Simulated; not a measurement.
Input of the run:

```
crystal:
  lattice:
    - [3.1553349403, 0.0, 0.0]
    - [-1.5776674701, 2.7326002158, 0.0]
    - [0.0, 0.0, 5.5427069274]
  atoms:
    - { symbol: Hf, position: [0.0, 0.0, 0.0] }
    - { symbol: Mo, position: [0.0, 0.0, 0.5] }
    - { symbol: C, position: [0.3333333333, 0.6666666667, 0.7359935877] }
    - { symbol: C, position: [0.6666666667, 0.3333333333, 0.2640064123] }
basis:
  ecutwfc: 420
kpoints:
  mp_grid: { grid: [18, 18, 8] }
  band_path:
    path:
      - [[0.0, 0.0, 0.0], [0.5, 0.0, 0.0], [0.33333333, 0.33333333, 0.0], [0.0, 0.0, 0.0], [0.0, 0.0, 0.5], [0.5, 0.0, 0.5], [0.33333333, 0.33333333, 0.5], [0.0, 0.0, 0.5]]
      - [[0.5, 0.0, 0.5], [0.5, 0.0, 0.0]]
      - [[0.33333333, 0.33333333, 0.5], [0.33333333, 0.33333333, 0.0]]
    npoints: 14
hamiltonian:
  xc: pbe
scf:
  occupations: { method: gaussian, width: 0.1 }
  n_extra_bands: 10
output:
  forces: true
  stress: true
  eigenvalues: true
  populations: true
  dos: { projected: true, de: 0.02, nscf_kmesh: { grid: [22, 22, 10] } }
  bader: true
  write_density: true
  write_potential: true
  elf: true
  volumetric_format: npy
```

Command:
```bash
dft run input.yaml --threads 1 --pin off --max-ram 2560MiB --backend cpu --events-out ev --progress --plain --runs-dir out
```

Predict the main features of the band structure and density of states. The path is Γ–M–K–Γ–A–L–H–A|L–M|H–K.

A metal: 2 bands cross the Fermi level along this path. The last band that the electron count would fill rises to 0.69 eV above the Fermi level between H and K, leaving holes there, and the next band dips to 0.35 eV below it between Γ and A, holding electrons: an overlap of 1.04 eV. Bands cross the Fermi level on Γ–M, M–K, K–Γ, Γ–A, A–L, L–H and H–A, and not on L–M and H–K. At Γ the nearest levels lie 0.70 eV below and 0.12 eV above the Fermi level.

The structure is an invented one, so it need not be a known or stable phase. Spin-orbit coupling is left out, which matters for Hf.

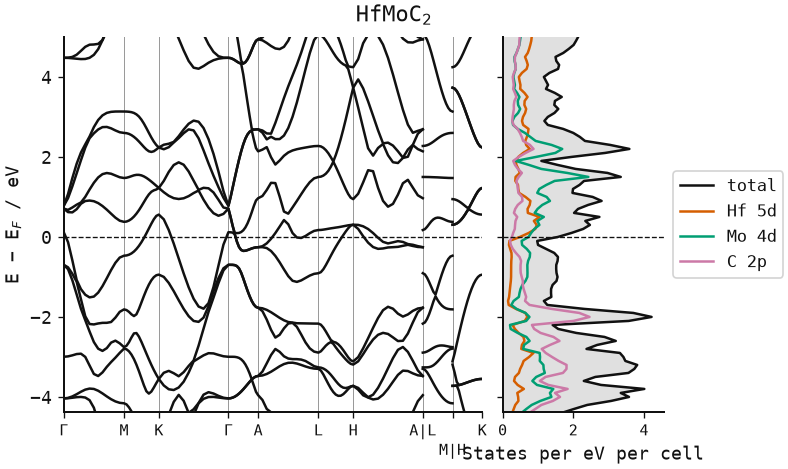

Band structure and density of states. Energies are counted from the Fermi level. The partial curves are projected on Löwdin-orthogonalised atomic shells.

Cost: the PBE single point behind this (4 atoms in its input) took 82 s of wall time on one thread of AMD EPYC 7R43 (Zen 3), with a peak memory of 0.79 GiB. The host was shared, so the time is rough. The program was a development build.
